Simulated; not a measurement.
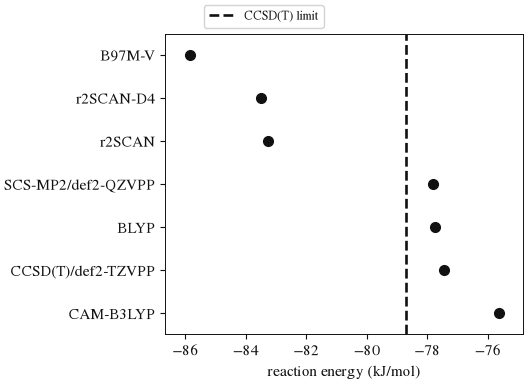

Electronic reaction energy of InNH₃SBr ([NH2][In]([SH])[Br]) + H₂S (S) → InH₂S₂Br ([SH][In]([SH])[Br]) + NH₃ (N) (SMILES in brackets) at several levels (functionals in def2-TZVPP unless a basis is named), isolated molecules at PBE0-D4 triple-zeta geometries, minima by their frequencies, no zero-point or thermal terms. The line is frozen-core CCSD(T) at the basis limit (MP2 extrapolated from triple and quadruple zeta, plus CCSD(T) less MP2 in a smaller set). No dispersion term is added to r2SCAN, BLYP and CAM-B3LYP. The distance of SCS-MP2/def2-QZVPP and CCSD(T)/def2-TZVPP to the limit includes basis error. Core potentials past Kr.

What range do the values span, the line included?

From −85.9 kJ/mol (B97M-V) to −75.6 kJ/mol (CAM-B3LYP).

Give the values.

| level | kJ/mol | less CCSD(T) limit |
| --- | --- | --- |
| B97M-V | −85.9 | −7.2 |
| r2SCAN-D4 | −83.5 | −4.8 |
| r2SCAN | −83.3 | −4.6 |
| SCS-MP2/def2-QZVPP | −77.8 | 0.9 |
| BLYP | −77.8 | 0.9 |
| CCSD(T)/def2-TZVPP | −77.4 | 1.3 |
| CAM-B3LYP | −75.6 | 3.1 |
| CCSD(T) limit | −78.7 | 0.0 |

Note: no scalar relativity up to krypton; outer-core shells are correlated without core-valence functions, which makes the correlated values less sure; spin-orbit coupling is left out, and with In it can shift these values.
